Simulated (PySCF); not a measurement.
**Single-point calculation, with input and output: BSiH₄O₂F**

BSiH₄O₂F, SMILES OB(F)O[SiH3], computed with TPSS/6-31G*, RKS (PySCF 2.14.0).

The geometry comes from this level: PBE0-D4/def2-TZVP.

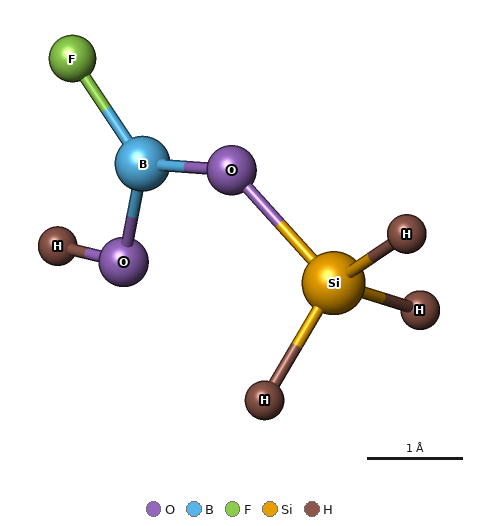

**Figure 1.** The input geometry (ball-and-stick view, seen at a tilt).

### The input (run.py)
```python
from pyscf import gto, dft

mol = gto.M(
    atom=[
    ('O', (-1.614100, 0.556700, 0.394000)),
    ('B', (-0.395400, 1.157100, 0.352700)),
    ('F', (-0.277300, 2.450800, 0.657900)),
    ('O', (0.708900, 0.466900, 0.006200)),
    ('Si', (0.934200, -1.114900, -0.425000)),
    ('H', (-2.322500, 1.149900, 0.654100)),
    ('H', (2.381900, -1.273900, -0.690900)),
    ('H', (0.154500, -1.427600, -1.647800)),
    ('H', (0.518200, -2.011000, 0.681800)),
],
    verbose=3,
    max_memory=1860,
    basis='6-31g*',
    spin=0,
)

ks = dft.RKS(mol)
ks.xc = 'tpss'
ks.grids.level = 5
ks.conv_tol = 1e-10
ks.kernel()
if not ks.converged:
    ks = ks.newton().run(ks.mo_coeff, ks.mo_occ)

etot = ks.e_tot
print('Final energy', etot)
```

Hardware: 1 thread of Arm Neoverse V2, 112 GiB of memory available, shared host.

Launched with:
```bash
OMP_NUM_THREADS=1 python run.py
```

### Output
```
converged SCF energy = -567.25379459384
Final energy -567.2537945938402
```

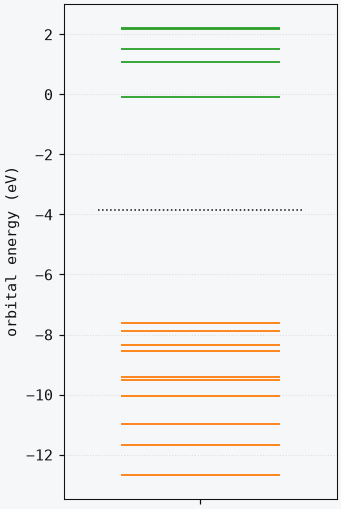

**Figure 2.** Orbital energies near the frontier; the dotted line parts filled from empty levels, and levels within 0.02 eV of each other stand side by side. Highest filled −7.62 eV, lowest empty −0.09 eV, 7.53 eV apart.

### Summary

| quantity | value |
| --- | --- |
| outcome | converged |
| total energy | −567.253795 hartree |
| basis functions | 82 |
| HOMO | −7.62 eV |
| LUMO | −0.09 eV |
| dipole moment | 1.35 D |
| wall time | 40 s |
| peak memory | 0.46 GiB |
